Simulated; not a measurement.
## Electronic structure of BLiS (SMILES [Li][B]=S) in real space

Input file:

```
basis:
  gaussian: {orbitals: def2-TZVPD}
crystal:
  periodic: [false, false, false]
  atoms:
    - symbol: B
      position_ang: [0.000000, 0.000000, -0.156685]
    - symbol: Li
      position_ang: [0.000000, 0.000000, 1.951865]
    - symbol: S
      position_ang: [0.000000, 0.000000, -1.795180]
hamiltonian: {xc: {name: PBE0}}
output: {forces: true, orbitals: {seedname: orbitals}}
```

Command:

```sh
dft run input.yaml --threads 1 --pin off --max-ram 2610MiB --events-out events.jsonl --progress --plain --runs-dir runs
```

Geometry: B3LYP-D3(BJ)/def2-SVP.

All numbers below come from isolated molecule in a Gaussian basis; Kohn-Sham density functional theory, functional PBE0.

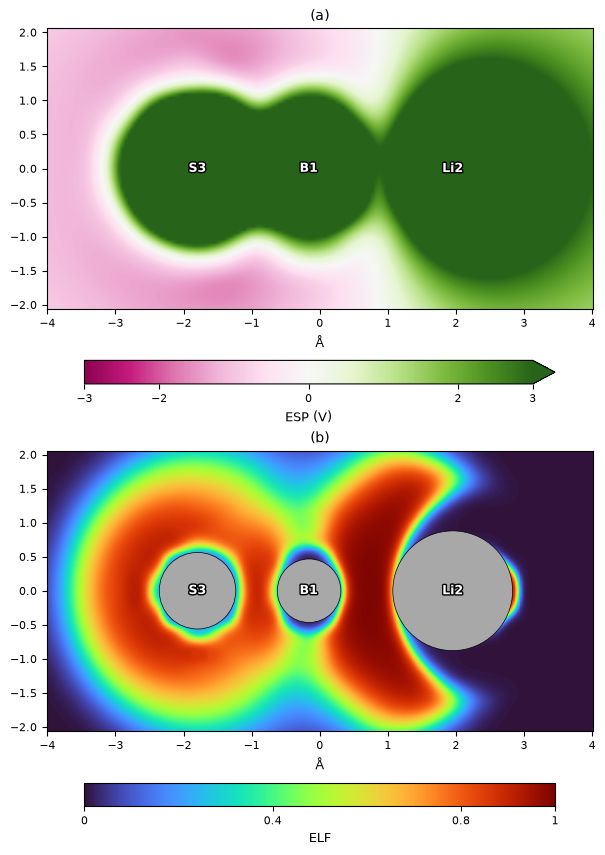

Figure 1. (a) molecular electrostatic potential; (b) electron localisation function on a plane that holds the molecular axis. Grey discs cover the atomic cores in the ELF map.

**Interpret the plot.**

The plane passes through B, Li and S nuclei. B–S (1.64 Å): the ELF peaks at about 0.90 between the atoms, as expected for a covalent bond. Li–B (2.11 Å): the ELF peaks at about 1 in the valence shell of B, 0.9 Å from its nucleus, and is about 1 at the midpoint. The ELF also peaks beside S3, away from the bonds: lone-pair regions. Outside the dense part of the molecule the potential is most negative (−1.6 V) near S3.

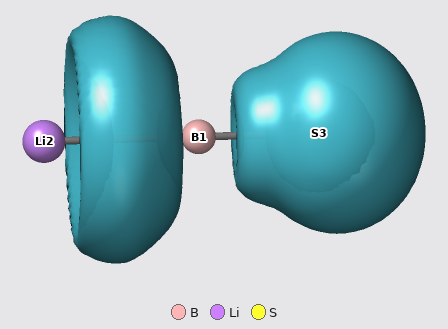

Figure 2. Isosurface of the ELF at 0.75 (cyan), seen from one side. Core shells and regions of very low density are left out.

**Describe the localisation domains.**

The surface consists of one lobe of the valence shell of B pointing towards Li and one region on S in which the atom's valence shell and bonds are merged.

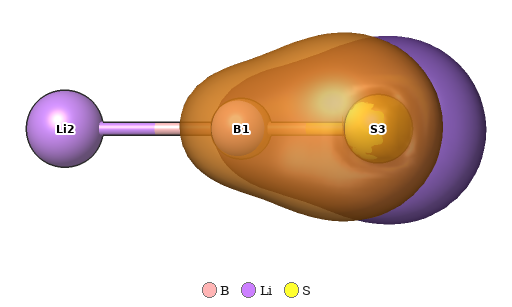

Figure 3. The HOMO−1 at ±0.15 Å⁻³ᐟ² (orange and purple are the two phases), seen from one side.

**Describe this orbital and give its energy.**

Its weight (Hirshfeld) is mainly on S3 (about 75 %) and B1 (about 25 %). It is one of a degenerate set, so its orientation is arbitrary. Its energy is −6.83 eV.

Cost: the run behind this (3 atoms in its input) needed 1.8 s (wall time) on one thread of Arm Neoverse V2. The host was shared, and the program was a development build.
